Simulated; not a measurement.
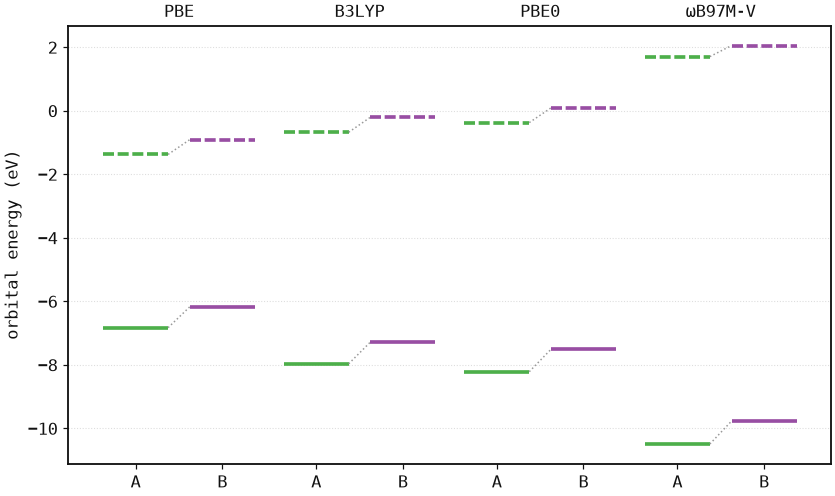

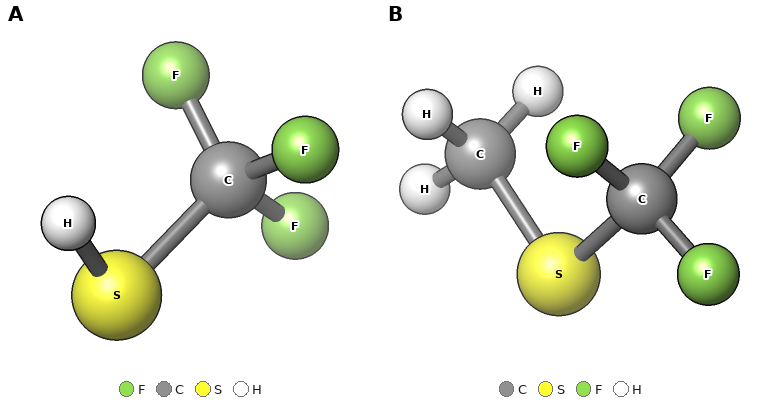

One change: A, CHF₃S (SMILES FC(F)(F)S), becomes B, C₂H₃F₃S (SMILES CSC(F)(F)F). H on S is replaced by CH₃. HOMO (solid) and LUMO (dashed) computed in def2-TZVPP at PBE0-D4/def2-TZVP geometries, both minima by their frequencies, gas phase. Empty levels above zero depend strongly on the basis.

**What does the change do to HOMO and LUMO?**

PBE: the HOMO rises by 0.66 eV, the LUMO rises by 0.47 eV, and the separation goes from 5.45 to 5.26 eV. B3LYP: the HOMO rises by 0.68 eV, the LUMO rises by 0.47 eV, and the separation goes from 7.29 to 7.08 eV. PBE0: the HOMO rises by 0.70 eV, the LUMO rises by 0.46 eV, and the separation goes from 7.84 to 7.60 eV. ωB97M-V: the HOMO rises by 0.72 eV, the LUMO rises by 0.35 eV, and the separation goes from 12.20 to 11.83 eV.

**Do the functionals agree on the effect?**

They agree on the direction for both levels; the HOMO shift lies between 0.66 and 0.72 eV and the LUMO shift between 0.35 and 0.47 eV, while the separations themselves differ by up to 6.7 eV between functionals.
